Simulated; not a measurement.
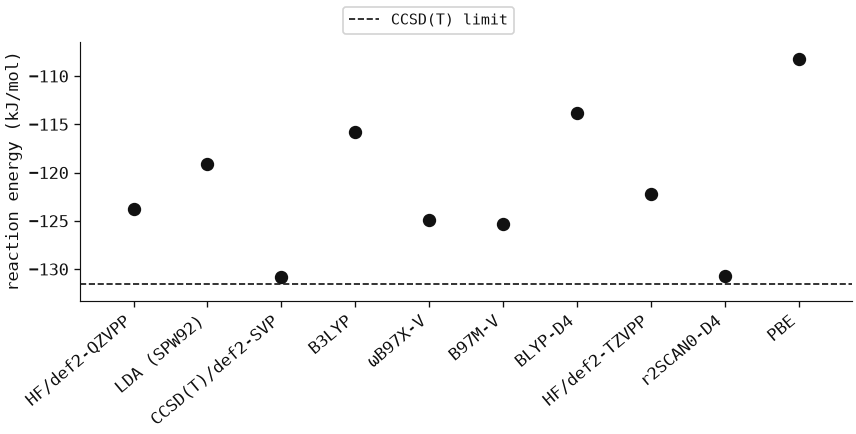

Electronic reaction energy of CH₇AlOSi (C[SiH2][AlH][OH]) + BH₂SF (FBS) → AlBH₃SOF ([OH][AlH][S]BF) + CH₆Si (C[SiH3]) (SMILES in brackets) at several levels (functionals in def2-TZVPP unless a basis is named), isolated molecules at PBE0-D4 triple-zeta geometries, minima by their frequencies, no zero-point or thermal terms. The line is frozen-core CCSD(T) at the basis limit (MP2 extrapolated from triple and quadruple zeta, plus CCSD(T) less MP2 in a smaller set). No dispersion term is added to B3LYP and PBE. The distance of CCSD(T)/def2-SVP to the limit includes basis error.

> Which level comes closest to the line (CCSD(T) limit), and which misses most?

Closest CCSD(T)/def2-SVP (−130.9 kJ/mol), against −131.5 kJ/mol; farthest PBE (−108.3 kJ/mol).

> Give the values.

| level | kJ/mol | less CCSD(T) limit |
| --- | --- | --- |
| HF/def2-QZVPP | −123.8 | 7.7 |
| LDA (SPW92) | −119.1 | 12.4 |
| CCSD(T)/def2-SVP | −130.9 | 0.6 |
| B3LYP | −115.8 | 15.7 |
| ωB97X-V | −124.9 | 6.6 |
| B97M-V | −125.4 | 6.1 |
| BLYP-D4 | −113.9 | 17.6 |
| HF/def2-TZVPP | −122.3 | 9.2 |
| r2SCAN0-D4 | −130.7 | 0.8 |
| PBE | −108.3 | 23.2 |
| CCSD(T) limit | −131.5 | 0.0 |

Note: one conformer of each flexible molecule.
